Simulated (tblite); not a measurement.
Geometry relaxation, with input and output: C2H12Ge3O (part 1 of 4)

The run: geometry relaxation of C2H12Ge3O. Method and program: GFN2-xTB geometry optimisation, gas phase (tblite 0.8.0).

It belongs to a series of runs on one base structure; here: H on Ge replaced by CH2OCH3.

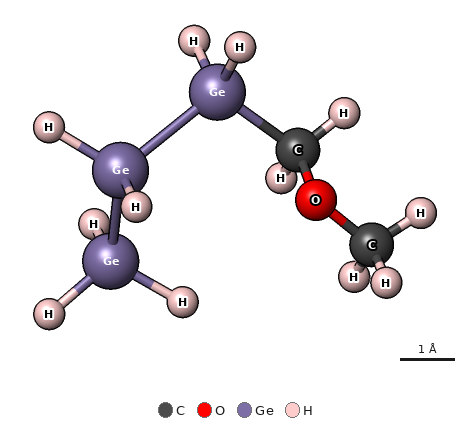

**Figure 1.** The starting structure (ball-and-stick view, seen at a tilt). Sticks mark near contacts. Bond lengths as drawn: C–Ge 1.95 Å, C–H 1.10 to 1.12 Å, C–O 1.41 to 1.43 Å, Ge–Ge 2.38 to 2.39 Å and Ge–H 1.54 to 1.56 Å.

## The input
```
{"job": {"kind": "relax", "xc": "GFN2-xTB", "basis": "xTB"}, "charge": 0, "multiplicity": 1}
C     -2.404100    -1.394400    -0.153500
O     -1.718300    -0.173200    -0.008700
C     -1.020700    -0.192800     1.237200
Ge     0.005900     1.454700     1.379400
Ge     1.473400     1.595000    -0.486600
Ge     2.446400    -0.554200    -0.877400
H     -2.964100    -1.358700    -1.118100
H     -1.706500    -2.251000    -0.189600
H     -3.154900    -1.537000     0.661100
H     -1.748700    -0.225400     2.090200
H     -0.320700    -1.044500     1.291900
H      0.836700     1.399900     2.695200
H     -0.947800     2.673400     1.417700
H      2.588400     2.641000    -0.216500
H      0.657300     2.022700    -1.743200
H      3.270500    -0.969400     0.383700
H      1.322300    -1.583900    -1.111600
H      3.375900    -0.495800    -2.116200
```

The first line tells a small driver script what to run in tblite; the rest is the geometry in Å.

Command:
```bash
OMP_NUM_THREADS=1 python <driver script> task.json out
```

## Log
```
step      E/eV     max force
  0    -550.25712    1.116
  1    -550.35119    0.657
  2    -550.43560    0.558
  3    -550.47016    0.468
  4    -550.50372    0.408
  5    -550.51614    0.292
  6    -550.52472    0.215
  7    -550.53175    0.260
  8    -550.54091    0.278
  9    -550.54873    0.281
 10    -550.55469    0.217
 11    -550.55862    0.143
 12    -550.56183    0.138
 13    -550.56443    0.120
 14    -550.56648    0.102
 15    -550.56823    0.098
 16    -550.56972    0.093
 17    -550.57097    0.104
 18    -550.57225    0.102
 19    -550.57406    0.123
 20    -550.57698    0.142
 21    -550.58086    0.152
 22    -550.58429    0.143
 23    -550.58646    0.126
 24    -550.58806    0.120
 25    -550.58980    0.116
 26    -550.59233    0.162
 27    -550.59542    0.178
 28    -550.59820    0.127
 29    -550.60010    0.084
 30    -550.60137    0.079
 31    -550.60246    0.085
 32    -550.60359    0.084
 33    -550.60481    0.083
 34    -550.60617    0.090
 35    -550.60759    0.084
 36    -550.60886    0.094
 37    -550.60986    0.075
 38    -550.61075    0.107
 39    -550.61165    0.096
 40    -550.61259    0.076
 41    -550.61371    0.081
 42    -550.61525    0.129
 43    -550.61746    0.196
 44    -550.62020    0.202
 45    -550.62274    0.121
 46    -550.62446    0.088
 47    -550.62579    0.099
 48    -550.62746    0.125
 49    -550.62923    0.116
 50    -550.63037    0.121
 51    -550.63151    0.083
 52    -550.63231    0.066
 53    -550.63375    0.076
 54    -550.63471    0.074
 55    -550.63604    0.077
 56    -550.63719    0.080
 57    -550.63884    0.114
 58    -550.64110    0.144
 59    -550.64419    0.137
 60    -550.64752    0.155
 61    -550.65042    0.140
 62    -550.65199    0.212
 63    -550.65555    0.184
 64    -550.65846    0.133
 65    -550.66069    0.106
 66    -550.66275    0.107
 67    -550.66509    0.096
 68    -550.66810    0.129
 69    -550.67189    0.136
 70    -550.67540    0.111
 71    -550.67782    0.114
 72    -550.67887    0.171
 73    -550.68087    0.094
 74    -550.68261    0.084
 75    -550.68529    0.088
 76    -550.68709    0.094
 77    -550.68830    0.068
 78    -550.68927    0.067
 79    -550.69068    0.095
 80    -550.69238    0.127
 81    -550.69438    0.137
 82    -550.69600    0.098
 83    -550.69725    0.064
 84    -550.69838    0.081
 85    -550.69955    0.072
 86    -550.70053    0.065
 87    -550.70122    0.056
 88    -550.70172    0.045
 89    -550.70213    0.048
 90    -550.70251    0.046
 91    -550.70287    0.038
 92    -550.70325    0.047
 93    -550.70364    0.056
 94    -550.70404    0.054
 95    -550.70441    0.046
 96    -550.70478    0.043
 97    -550.70521    0.049
 98    -550.70563    0.042
 99    -550.70595    0.042
100    -550.70621    0.044
101    -550.70649    0.040
102    -550.70687    0.049
103    -550.70740    0.049
104    -550.70802    0.054
105    -550.70865    0.056
106    -550.70932    0.068
107    -550.71021    0.080
108    -550.71178    0.103
109    -550.71426    0.143
110    -550.71622    0.227
111    -550.71618    0.236
112    -550.72069    0.132
113    -550.72220    0.065
114    -550.72330    0.058
115    -550.72415    0.072
116    -550.72466    0.064
117    -550.72596    0.062
118    -550.72699    0.083
119    -550.72837    0.109
120    -550.72972    0.097
121    -550.73119    0.077
122    -550.73223    0.088
123    -550.73282    0.108
124    -550.73376    0.067
125    -550.73501    0.057
126    -550.73658    0.071
127    -550.73779    0.069
128    -550.73842    0.065
129    -550.73886    0.063
130    -550.73934    0.048
131    -550.74019    0.069
132    -550.74081    0.081
133    -550.74157    0.112
134    -550.74223    0.053
135    -550.74269    0.050
136    -550.74305    0.053
137    -550.74340    0.050
138    -550.74372    0.036
139    -550.74400    0.036
140    -550.74433    0.047
141    -550.74479    0.055
142    -550.74547    0.068
143    -550.74623    0.077
144    -550.74690    0.077
145    -550.74729    0.058
146    -550.74769    0.043
147    -550.74813    0.057
148    -550.74886    0.084
149    -550.74963    0.070
150    -550.75023    0.053
151    -550.75057    0.035
152    -550.75083    0.037
153    -550.75107    0.046
154    -550.75131    0.043
155    -550.75154    0.047
156    -550.75176    0.036
157    -550.75197    0.045
158    -550.75219    0.046
159    -550.75239    0.041
160    -550.75259    0.039
161    -550.75282    0.044
162    -550.75307    0.041
163    -550.75326    0.027
164    -550.75338    0.020
165    -550.75345    0.018
166    -550.75354    0.024
167    -550.75369    0.026
168    -550.75387    0.031
169    -550.75406    0.031
170    -550.75420    0.023
171    -550.75431    0.021
172    -550.75444    0.030
173    -550.75458    0.025
174    -550.75476    0.026
175    -550.75492    0.030
176    -550.75510    0.035
177    -550.75530    0.045
178    -550.75556    0.042
179    -550.75585    0.035
180    -550.75611    0.039
181    -550.75636    0.039
182    -550.75662    0.048
183    -550.75685    0.046
184    -550.75709    0.034
185    -550.75730    0.032
186    -550.75744    0.032
187    -550.75758    0.031
188    -550.75773    0.031
189    -550.75789    0.039
190    -550.75805    0.039
191    -550.75821    0.035
192    -550.75839    0.044
193    -550.75862    0.046
194    -550.75891    0.051
195    -550.75927    0.074
196    -550.75908    0.091
197    -550.75978    0.043
198    -550.75989    0.052
199    -550.76014    0.027
200    -550.76027    0.023
201    -550.76037    0.020
202    -550.76049    0.024
203    -550.76055    0.022
204    -550.76061    0.014
205    -550.76064    0.014
206    -550.76067    0.011
207    -550.76071    0.012
208    -550.76073    0.010
209    -550.76075    0.009
```

## Trajectory as extended XYZ (Å, eV, eV/Å), 45 of the 210 frames kept, from step=0 to step=209
```
18
Properties=species:S:1:pos:R:3:forces:R:3 step=0 energy=-550.25712
C    -2.4041   -1.3944   -0.1535   -0.7820   0.0570  -0.7030
O    -1.7183   -0.1732   -0.0087    0.3370  -0.6620   0.8330
C    -1.0207   -0.1928    1.2372   -0.5990   0.1490   0.2550
Ge    0.0059    1.4547    1.3794    0.3850   1.0040  -0.0130
Ge    1.4734    1.5950   -0.4866   -0.0570   0.0340  -0.2840
Ge    2.4464   -0.5542   -0.8774    0.0960   0.2470   0.0330
H    -2.9641   -1.3587   -1.1181    0.4230   0.0520   0.5830
H    -1.7065   -2.2510   -0.1896   -0.2050   0.2420   0.1390
H    -3.1549   -1.5370    0.6611    0.5250   0.0220  -0.3480
H    -1.7487   -0.2254    2.0902    0.3980  -0.3920  -0.5340
H    -0.3207   -1.0445    1.2919   -0.3680  -0.0230   0.0590
H     0.8367    1.3999    2.6952   -0.4610   0.0820  -0.3030
H    -0.9478    2.6734    1.4177    0.2660  -0.4150   0.2310
H     2.5884    2.6410   -0.2165   -0.4030  -0.2030  -0.2700
H     0.6573    2.0227   -1.7432    0.4670   0.0440   0.4460
H     3.2705   -0.9694    0.3837   -0.3040  -0.0590  -0.6730
H     1.3223   -1.5839   -1.1116    0.5670   0.1510   0.0440
H     3.3759   -0.4958   -2.1162   -0.2860  -0.3300   0.5030
18
Properties=species:S:1:pos:R:3:forces:R:3 step=5 energy=-550.51614
C    -2.4137   -1.3913   -0.1649   -0.0180   0.0750  -0.0480
O    -1.7002   -0.1944    0.0182    0.0790   0.0990   0.0180
C    -1.0190   -0.1738    1.2576   -0.1580  -0.1330   0.0150
Ge    0.0294    1.5051    1.3593   -0.1920  -0.2190  -0.0240
Ge    1.4718    1.5890   -0.5022   -0.0450  -0.0110   0.0790
Ge    2.4412   -0.5197   -0.8746   -0.0420   0.0490  -0.0440
H    -2.9472   -1.3360   -1.1155    0.1020   0.1000   0.0770
H    -1.7293   -2.2458   -0.1807    0.0480  -0.0980  -0.0310
H    -3.1339   -1.5445    0.6473   -0.0490   0.0250   0.0100
H    -1.7413   -0.2738    2.0815    0.0350   0.0310   0.0150
H    -0.3540   -1.0471    1.3140    0.1160  -0.0340   0.0860
H     0.7795    1.4195    2.6672   -0.0620   0.1010   0.0600
H    -0.9303    2.6488    1.4559   -0.0530   0.0960   0.1130
H     2.5391    2.6217   -0.2590    0.0230   0.0900  -0.1110
H     0.7115    2.0407   -1.7051    0.0250   0.1400  -0.1410
H     3.2386   -0.9824    0.3017    0.0710  -0.0950   0.0130
H     1.4009   -1.5658   -1.1069    0.0320  -0.1020  -0.0310
H     3.3481   -0.5437   -2.0589    0.0890  -0.1170  -0.0550
18
Properties=species:S:1:pos:R:3:forces:R:3 step=10 energy=-550.55469
C    -2.4058   -1.3837   -0.1663   -0.0020  -0.0350  -0.0130
O    -1.6835   -0.1991    0.0315    0.0480  -0.0250   0.0150
C    -1.0292   -0.2026    1.2751    0.1350   0.0850   0.1190
Ge   -0.0164    1.4840    1.3635    0.1060   0.1810   0.0570
Ge    1.4493    1.6001   -0.4972   -0.0120   0.0260  -0.0600
Ge    2.4410   -0.5112   -0.8867    0.0300  -0.0920  -0.0180
H    -2.9228   -1.2963   -1.1148   -0.0580   0.0110  -0.1440
H    -1.7342   -2.2516   -0.1880    0.0050  -0.0140  -0.0280
H    -3.1353   -1.5332    0.6379   -0.0560   0.0040   0.0100
H    -1.7482   -0.2878    2.0965   -0.0910  -0.0880   0.0650
H    -0.3394   -1.0574    1.3456   -0.0230  -0.0520   0.0340
H     0.7396    1.4569    2.6727    0.0080   0.0230   0.0420
H    -0.9393    2.6613    1.4999   -0.0950  -0.0030   0.0000
H     2.5289    2.6417   -0.3042   -0.0140   0.0010   0.0200
H     0.7403    2.0861   -1.7309   -0.0130   0.0110  -0.0400
H     3.2477   -1.0127    0.2765    0.0150   0.0050   0.0160
H     1.4316   -1.5944   -1.1168   -0.0190  -0.0310  -0.0250
H     3.3670   -0.5938   -2.0593    0.0350  -0.0060  -0.0500
18
Properties=species:S:1:pos:R:3:forces:R:3 step=14 energy=-550.56648
C    -2.4056   -1.3825   -0.1720    0.0300   0.0510   0.0000
O    -1.6667   -0.2062    0.0440    0.0170   0.0210   0.0090
C    -1.0206   -0.2042    1.2996   -0.0550  -0.0290  -0.0270
Ge   -0.0172    1.5042    1.3746   -0.0190  -0.0540  -0.0130
Ge    1.4410    1.6050   -0.5077    0.0400  -0.0800  -0.0380
Ge    2.4462   -0.5235   -0.8957   -0.0110   0.0100  -0.0180
H    -2.9179   -1.2807   -1.1297    0.0670   0.0140   0.0760
H    -1.7381   -2.2552   -0.1969   -0.0590   0.0030  -0.0240
H    -3.1430   -1.5275    0.6300    0.0110  -0.0010  -0.0800
H    -1.7593   -0.3059    2.1085    0.0600   0.0020  -0.0110
H    -0.3373   -1.0667    1.3659    0.0040   0.0480   0.0770
H     0.7308    1.4762    2.6866    0.0500   0.0460   0.0540
H    -0.9630    2.6660    1.5147   -0.0670  -0.0200  -0.0150
H     2.5238    2.6493   -0.3150   -0.0200  -0.0270   0.0290
H     0.7460    2.1041   -1.7490   -0.0260  -0.0200   0.0010
H     3.2547   -1.0223    0.2725   -0.0120   0.0240  -0.0130
H     1.4371   -1.6118   -1.1260    0.0090   0.0020  -0.0170
H     3.3804   -0.6118   -2.0695   -0.0200   0.0110   0.0110
18
Properties=species:S:1:pos:R:3:forces:R:3 step=19 energy=-550.57406
C    -2.3959   -1.3719   -0.1759   -0.0240  -0.0010  -0.0360
O    -1.6488   -0.2075    0.0543    0.0640   0.0280   0.0100
C    -1.0181   -0.2078    1.3156    0.0340   0.0150   0.0650
Ge   -0.0219    1.5061    1.3840    0.0480   0.0000  -0.0150
Ge    1.4374    1.5893   -0.5216   -0.0700   0.0060   0.0970
Ge    2.4481   -0.5339   -0.9077   -0.0410   0.0180  -0.0040
H    -2.8970   -1.2580   -1.1324   -0.0090   0.0590  -0.1070
H    -1.7529   -2.2576   -0.2092    0.0840  -0.0510   0.0120
H    -3.1480   -1.5203    0.6056   -0.0490   0.0230   0.0750
H    -1.7572   -0.3153    2.1195   -0.0380   0.0410   0.0210
H    -0.3306   -1.0619    1.4031    0.0410  -0.0320  -0.0150
H     0.7356    1.5080    2.7040   -0.0270   0.0340  -0.0670
H    -0.9967    2.6530    1.5175    0.0090  -0.0590  -0.0300
H     2.5128    2.6417   -0.3129   -0.0140  -0.0520   0.0110
H     0.7424    2.1059   -1.7583   -0.0190  -0.0410   0.0150
H     3.2543   -1.0195    0.2642    0.0020   0.0070   0.0110
H     1.4434   -1.6240   -1.1392   -0.0020  -0.0100  -0.0130
H     3.3842   -0.6201   -2.0755    0.0110   0.0140  -0.0310
18
Properties=species:S:1:pos:R:3:forces:R:3 step=24 energy=-550.58806
C    -2.3781   -1.3508   -0.1927    0.0540   0.0270   0.0340
O    -1.5935   -0.2150    0.0812    0.0290  -0.0190  -0.0020
C    -0.9992   -0.2172    1.3639    0.0240  -0.0470  -0.0080
Ge   -0.0230    1.5025    1.4010   -0.0610   0.0070   0.0010
Ge    1.3998    1.5560   -0.5140    0.0130   0.0120  -0.0450
Ge    2.4373   -0.5453   -0.9329   -0.0030  -0.0010   0.0150
H    -2.8432   -1.1853   -1.1648    0.0450  -0.0190   0.0460
H    -1.7621   -2.2610   -0.2275   -0.0250   0.0730   0.0070
H    -3.1601   -1.4872    0.5675    0.0590   0.0470  -0.0410
H    -1.7617   -0.3072    2.1474    0.0000  -0.0240  -0.0010
H    -0.3026   -1.0603    1.4747   -0.0640  -0.1010  -0.0090
H     0.7405    1.5916    2.7061    0.0050   0.0060   0.0040
H    -1.0562    2.5900    1.4981   -0.0040   0.0720  -0.0400
H     2.4834    2.5940   -0.2961    0.0100  -0.0070  -0.0020
H     0.7215    2.0780   -1.7573   -0.0420  -0.0150   0.0370
H     3.2482   -1.0042    0.2491   -0.0100  -0.0280  -0.0180
H     1.4531   -1.6518   -1.1728    0.0060  -0.0250   0.0020
H     3.3873   -0.6205   -2.0958   -0.0370   0.0410   0.0200
18
Properties=species:S:1:pos:R:3:forces:R:3 step=28 energy=-550.59820
C    -2.3505   -1.3220   -0.1992    0.0200  -0.0200  -0.0200
O    -1.5350   -0.2189    0.1001   -0.0440   0.0310  -0.0170
C    -0.9797   -0.2421    1.4007    0.0070   0.0410  -0.0330
Ge   -0.0377    1.5015    1.4072   -0.0080   0.0010   0.1040
Ge    1.3745    1.5364   -0.5113   -0.0320  -0.0170   0.0100
Ge    2.4202   -0.5494   -0.9436    0.0400  -0.1200   0.0150
H    -2.7898   -1.1395   -1.1776    0.0090   0.0290  -0.0350
H    -1.7645   -2.2468   -0.2344    0.0470  -0.0550   0.0280
H    -3.1522   -1.4442    0.5386    0.0190   0.0600   0.0310
H    -1.7659   -0.3113    2.1641    0.0270  -0.0650  -0.0450
H    -0.3077   -1.1049    1.5172   -0.0400   0.0220   0.0540
H     0.7398    1.6521    2.7031   -0.0350   0.0170  -0.0140
H    -1.0975    2.5775    1.4687    0.0610  -0.0470  -0.0270
H     2.4671    2.5575   -0.2883    0.0330   0.0460  -0.0250
H     0.6873    2.0542   -1.7449   -0.0440   0.0280  -0.0260
H     3.2420   -1.0085    0.2334   -0.0240  -0.0140  -0.0310
H     1.4645   -1.6813   -1.1946    0.0090   0.0140   0.0090
H     3.3762   -0.6039   -2.1040   -0.0450   0.0490   0.0220
18
Properties=species:S:1:pos:R:3:forces:R:3 step=33 energy=-550.60481
C    -2.3280   -1.3059   -0.2085    0.0200   0.0190   0.0200
O    -1.5006   -0.2161    0.1081    0.0370  -0.0310  -0.0160
C    -0.9696   -0.2504    1.4191   -0.0120  -0.0100   0.0090
Ge   -0.0405    1.4974    1.4254    0.0070  -0.0110  -0.0190
Ge    1.3525    1.5165   -0.5051    0.0140   0.0410  -0.0600
Ge    2.4090   -0.5668   -0.9476   -0.0080   0.0260   0.0120
H    -2.7474   -1.1037   -1.1933    0.0200  -0.0440   0.0110
H    -1.7577   -2.2453   -0.2319   -0.0330   0.0620   0.0110
H    -3.1407   -1.4013    0.5232    0.0190  -0.0120  -0.0350
H    -1.7680   -0.3291    2.1655   -0.0700   0.0160  -0.0010
H    -0.3154   -1.1226    1.5572    0.0490   0.0400  -0.0360
H     0.7325    1.6997    2.7073   -0.0010   0.0050   0.0830
H    -1.1133    2.5548    1.4425    0.0120  -0.0110   0.0030
H     2.4576    2.5393   -0.2923   -0.0430  -0.0190  -0.0460
H     0.6534    2.0432   -1.7389    0.0150  -0.0170   0.0670
H     3.2371   -1.0194    0.2221    0.0090  -0.0370   0.0060
H     1.4701   -1.7044   -1.2089   -0.0220  -0.0340  -0.0050
H     3.3600   -0.5795   -2.1088   -0.0130   0.0160  -0.0070
```

Run time: the GFN2-xTB geometry optimisation behind this (18 atoms in its input) needed 3.1 s (wall time) on one thread of Arm Neoverse N1, with a peak memory of 0.18 GiB. The host was shared, so the time is rough.
